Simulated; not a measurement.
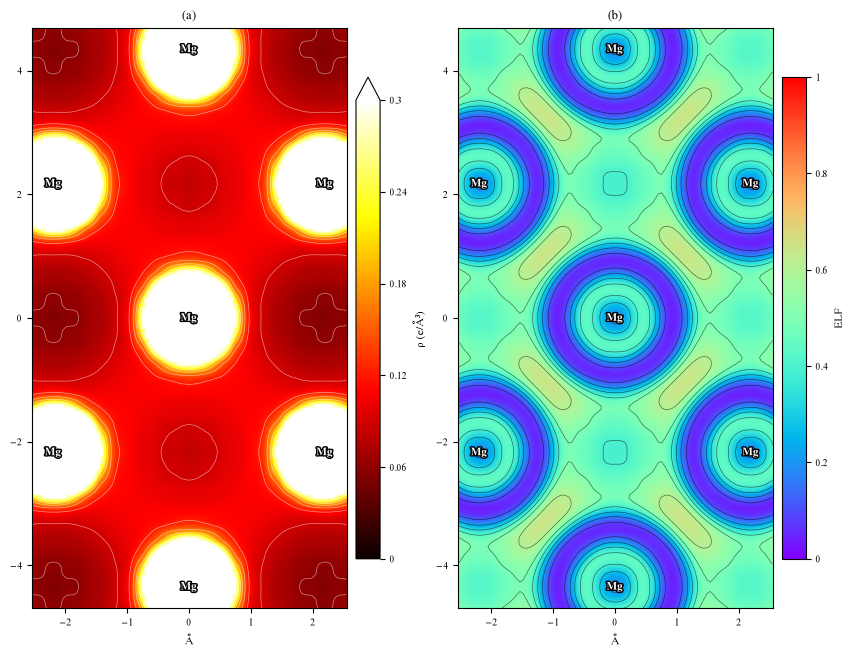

Mg. (a) valence pseudo-density; (b) electron localisation function on the (100) plane of the conventional cell.

Space group P4/mmm; a generated structure, not necessarily the stable one.

These are results of Kohn-Sham DFT of a periodic cell, PBE, built-in PAW, not measurements.

### Interpret the plot.

Atoms in the plane: Mg.
Mg–Mg (3.09 Å): ρ is about 0.1 e/Å³ halfway; the ELF peaks at about 0.65 between the atoms.
Between the atoms the lowest density in this plane is 0.05 e/Å³.

### Does the calculation give a band gap?

It is gapless in this calculation (a metal or semimetal).

Cost: the PBE relaxation behind this (3 atoms in its input) took 2.6 s of wall time on 2 threads of Arm Neoverse V1, with a peak memory of 0.35 GiB. The host was shared with other jobs. The program was a development build.
